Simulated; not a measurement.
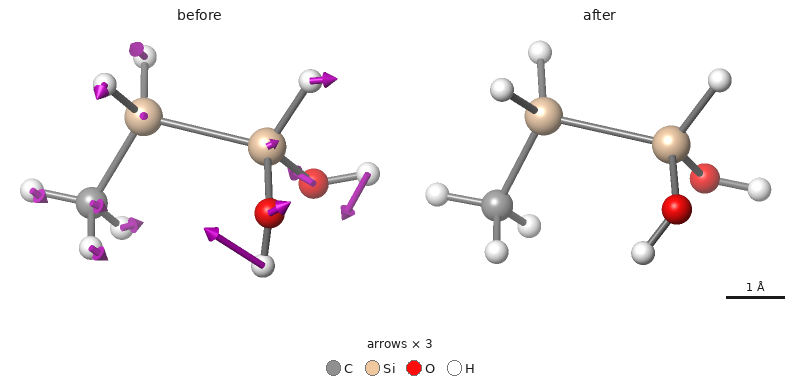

The structure of CH8O2Si2 (coarse preliminary run) before (left) and after (right) a relaxation, at one scale. The purple arrows give the displacements, magnified 3 times.

Style: ball-and-stick. Shown from a free direction.

The start comes from a force field.

Level of theory: RKS PBE-D4/def2-SVP. (force threshold 0.03 eV/Å; at most 200 steps)

Q: Describe what moved and what it gained.

A: The largest move after the best rigid fit is that of an H atom, 0.47 Å. By element the largest moves are H 0.47 Å, O 0.25 Å, C 0.13 Å, Si 0.08 Å. Some distances before and after: Si–Si 2.296 → 2.349 Å, H–Si 1.457 → 1.505 Å, H–Si 1.549 → 1.508 Å, C–Si 1.860 → 1.900 Å. Among the angles between lasting bonds that change: Si–Si–O 111.3° → 102.2°, O–Si–O 105.4° → 112.7°, O–Si–H 108.4° → 102.6°. Among other motions, groups turn about O–Si by about 30°, O–Si by about 25°. The energy falls by 23.2 kJ/mol in 9 geometry steps. The largest force component goes from 1 to 0.023 eV/Å.

Cost: the run behind this (13 atoms in its input) took 6 s on 4 threads of AMD EPYC 9R45. Launch command: `dft run in.yaml --threads 4 --pin off --events-out ev --progress --plain --max-ram 10444MiB`. The host was shared with other jobs. The program was a development build.
